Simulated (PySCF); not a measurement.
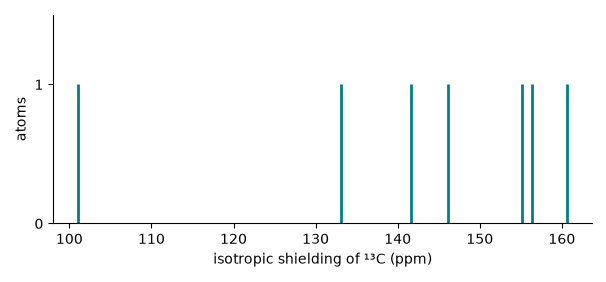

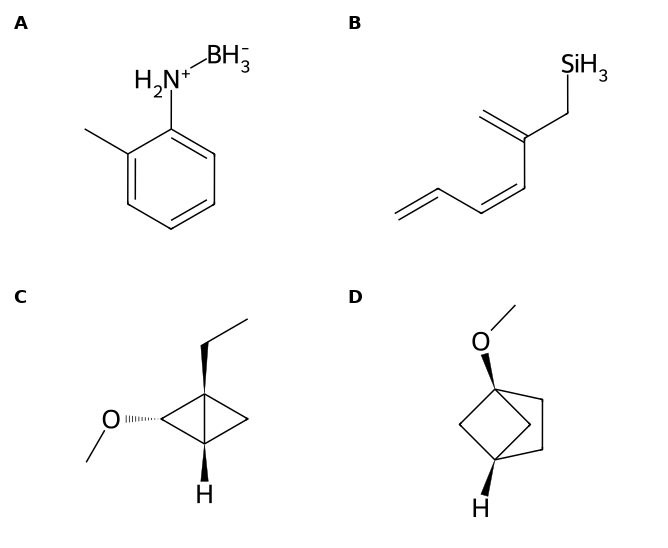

The sticks are computed shieldings of one of the molecules, for one fixed geometry (GFN2-xTB) with near-equal lines merged to their mean. Low shielding means a high chemical shift. Method: GIAO PBE0/pcSseg-1 NMR shielding, non-relativistic, gas phase (PySCF 2.14.0).

Question: Which molecule gives this pattern?

Answer: D, `CO[C@]12CC[C@H](C1)C2`. Its 7 C atoms give lines at 101.0, 133.1, 141.7, 146.1, 155.1, 156.4, 160.7 ppm.

The geometry is semi-empirical. Around B, Si such bond lengths and angles can be off by a tenth of an ångström or more and by several degrees, and values that hang on the shape move with them.

Timing: 4 timed runs behind this (PBE0/pcSseg-1 NMR shielding; inputs of 20 to 21 atoms) took 51 to 65 s of wall time each, on one thread of Arm Neoverse N1. The hosts were shared with other jobs, which can slow a run.
